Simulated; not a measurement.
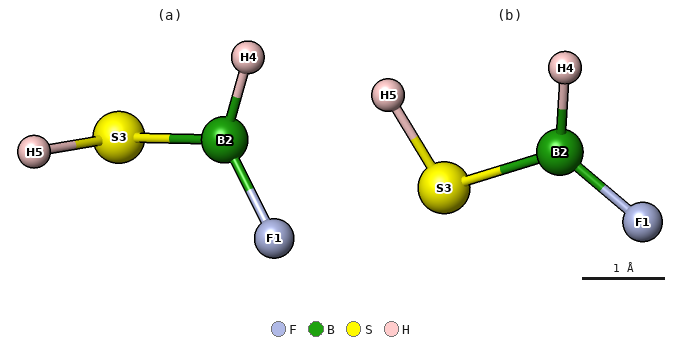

The structure of BH$_{2}$SF (coarse preliminary run) before (left) and after (right) a relaxation, at one scale.

A ball-and-stick model, seen at a tilt.

The start comes from a force field.

All numbers below come from RKS PBE-D4/def2-SVP. Settings: force threshold 0.03 eV/Å; at most 200 steps.

Describe what moved and what it gained.

After 9 geometry steps the energy has fallen by 0.786 eV. Largest force component: 2.9 eV/Å at the start, 0.018 eV/Å at the end. The largest move after the best rigid fit is that of H5, 0.77 Å. By element the largest moves are H 0.77 Å, S 0.73 Å, F 0.47 Å, B 0.16 Å. Some distances before and after: F1–B2 1.397 → 1.333 Å, B2–H4 1.156 → 1.215 Å, B2–S3 1.858 → 1.807 Å, S3–H5 1.389 → 1.361 Å. Among the angles between lasting bonds that change: S3–B2–H4 117.0° → 122.8°, F1–B2–H4 123.9° → 119.3°. Among other motions, groups turn about B2–S3 by about 90°. The run took roughly 6 core-seconds on a shared host.
